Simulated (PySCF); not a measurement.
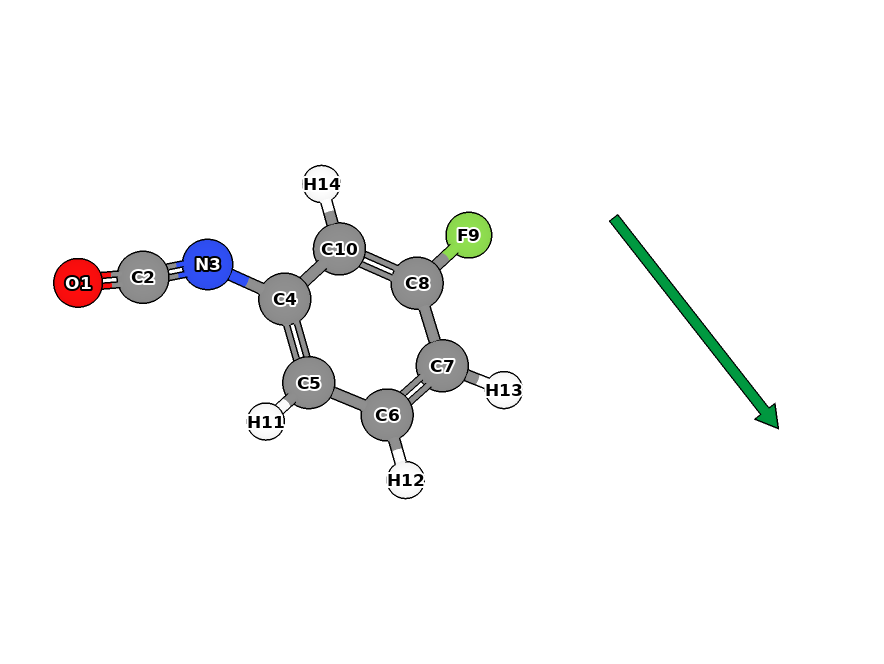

The arrow beside the molecule shows the direction of the dipole moment, from the negative to the positive end (its length means nothing). The computed structure is the end point of a PBE0-D3(BJ)/def2-SVP optimisation. No frequency run is at hand to confirm it as a minimum. Method: PBE0/pcSseg-1 in chloroform (IEF-PCM) (PySCF 2.14.0).

**How large is the dipole moment?**

2.34 D; it points from the side of O1 to the side of H12 (the outermost atoms at the two ends).

Time and hardware: the PBE0/pcSseg-1 NMR shielding run behind this (14 atoms in its input) took 35 s on one thread of Arm Neoverse V1, with a peak memory of 1.1 GiB. The host was shared with other jobs.
